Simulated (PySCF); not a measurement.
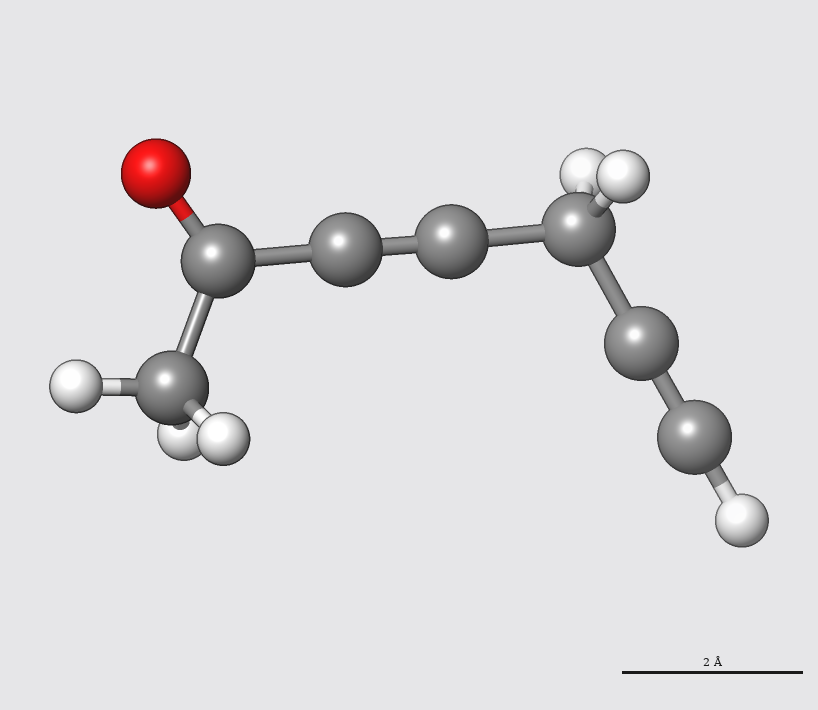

Ball-and-stick drawing of a structure. Every bond is drawn as one stick, whatever its order. Colours: carbon grey, oxygen red, hydrogen white.

Which formula does it have?

Answer. C7H6O, 14 atoms: 7 carbon, 6 hydrogen and 1 oxygen.

Describe its rings.

Answer. It has no ring.

Give a SMILES string for it.

Answer. C#CCC#CC(C)=O

Name some functional groups or characteristic bonds that it holds.

Answer. Among them: ketone, alkyne.

The parts below concern this one geometry. Atoms keep their numbers from picture to picture. Computed geometry: PBE0-D3(BJ)/def2-SVP optimisation. No frequency run is at hand to confirm it as a minimum.

Shape

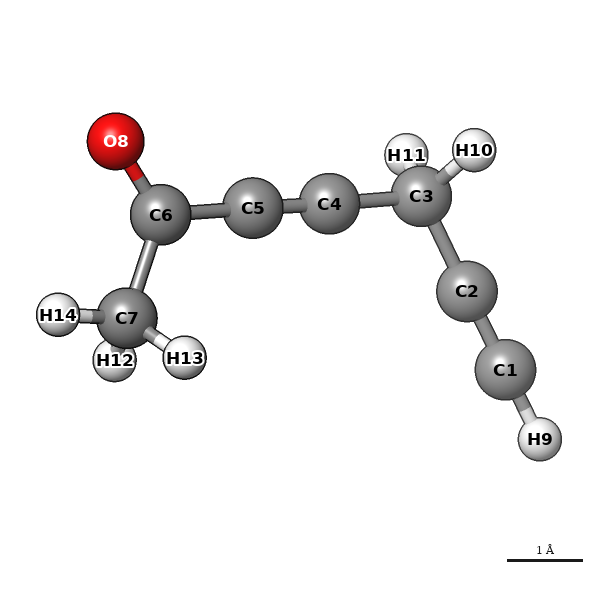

Numbered structure. No frequency run is at hand to confirm it as a minimum.

Which atoms are bonded, and how long are the bonds?

```json
{"bond": "C1–C2", "length (Å)": "1.209", "order": "triple"}
{"bond": "C1–H9", "length (Å)": "1.075", "order": "single"}
{"bond": "C2–C3", "length (Å)": "1.462", "order": "single"}
{"bond": "C3–C4", "length (Å)": "1.459", "order": "single"}
{"bond": "C3–H10", "length (Å)": "1.105", "order": "single"}
{"bond": "C3–H11", "length (Å)": "1.105", "order": "single"}
{"bond": "C4–C5", "length (Å)": "1.213", "order": "triple"}
{"bond": "C5–C6", "length (Å)": "1.458", "order": "single"}
{"bond": "C6–C7", "length (Å)": "1.505", "order": "single"}
{"bond": "C6–O8", "length (Å)": "1.209", "order": "double"}
{"bond": "C7–H12", "length (Å)": "1.101", "order": "single"}
{"bond": "C7–H13", "length (Å)": "1.101", "order": "single"}
{"bond": "C7–H14", "length (Å)": "1.097", "order": "single"}
```

NMR shielding

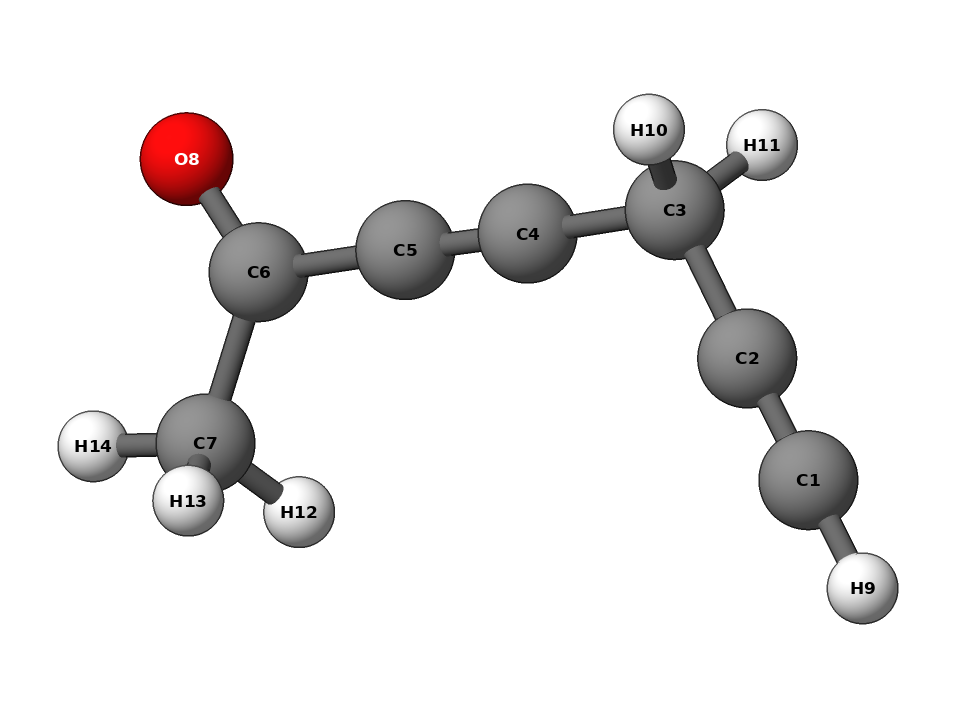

No frequency run is at hand to confirm it as a minimum. Method: GIAO PBE0/pcSseg-1 NMR shielding, non-relativistic, IEF-PCM methanol (PySCF 2.14.0). Principal shieldings σ11 ≤ σ22 ≤ σ33, span Ω = σ33 − σ11, skew κ = 3(σiso − σ22)/Ω.

Which C atom has the most anisotropic shielding?

Answer. C2, with a span of 288 ppm.

Give the shielding tensors of the C atoms.

```
atom     σ11    σ22    σ33   σiso      Ω     κ
  C1    32.6   33.9  255.9  107.5  223.3  0.99
  C2     7.1    9.4  295.4  103.9  288.3  0.98
  C3   160.7  171.6  188.3  173.5   27.6  0.21
  C4    15.0   27.5  224.8   89.1  209.8  0.88
  C5    12.4   19.0  269.1  100.2  256.6  0.95
  C6  −108.1  −11.0   98.4   −6.9  206.6  0.06
  C7   123.1  130.5  191.4  148.3   68.2  0.78
```

Shieldings and span in ppm.

Electronic properties

No frequency run is at hand to confirm it as a minimum. Properties computed with CAM-B3LYP/def2-SVPD in methanol (IEF-PCM) (PySCF 2.14.0). Excitations: vertical, linear response.

Give the HOMO–LUMO gap at this level.

Answer. 8.78 eV.

What is the mean static polarisability?

Answer. 110.8 bohr³.

Estimate the HOMO energy (Kohn–Sham orbital).

Answer. −9.35 eV.

Give the brightest of the 6 lowest singlets at this level.

Answer. 5.69 eV.

Quadrupole coupling

No frequency run is at hand to confirm it as a minimum. Electric field gradients from the ground-state density, PBE0/pcSseg-1 in methanol (IEF-PCM) (PySCF 2.14.0), non-relativistic apart from any core potentials.

Give the largest field-gradient component, the quadrupole coupling constant and the asymmetry for 17O at O8 (Q = −25.6 mb), 2H at H9 (Q = 2.86 mb), 2H at H10 (Q = 2.86 mb), 2H at H11 (Q = 2.86 mb), 2H at H12 (Q = 2.86 mb).

| atom | V_zz (a.u.) | e²qQ/h (MHz) | η |
| --- | --- | --- | --- |
| O8 | −1.998 | 12.02 | 0.37 |
| H9 | 0.337 | 0.226 | 0.01 |
| H10 | 0.273 | 0.183 | 0.04 |
| H11 | 0.273 | 0.183 | 0.04 |
| H12 | 0.286 | 0.192 | 0.04 |

Dipole moment

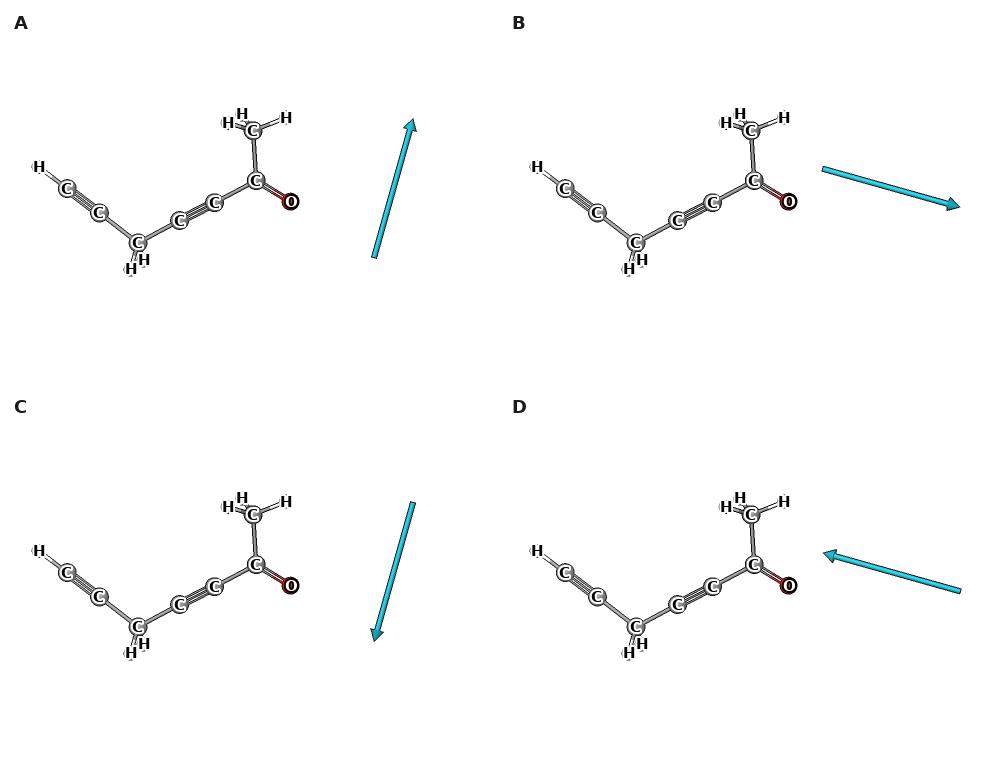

The same molecule four times, each with an arrow. No frequency run is at hand to confirm it as a minimum. Method: PBE0/pcSseg-1 in methanol (IEF-PCM) (PySCF 2.14.0).

Which arrow points along the dipole moment, from the negative to the positive end?

Answer. D. The dipole moment is 4.06 D.

Wall times with 14 atoms in the input: PBE0/pcSseg-1 NMR shielding, 21 s; TDDFT CAM-B3LYP/def2-SVPD, 37 s; PBE0-D3(BJ)/def2-SVP geometry optimisation, 60 s. They ran on one thread of Arm Neoverse V1. Each time covers all that its run computed. The hosts were shared, so the times are rough.
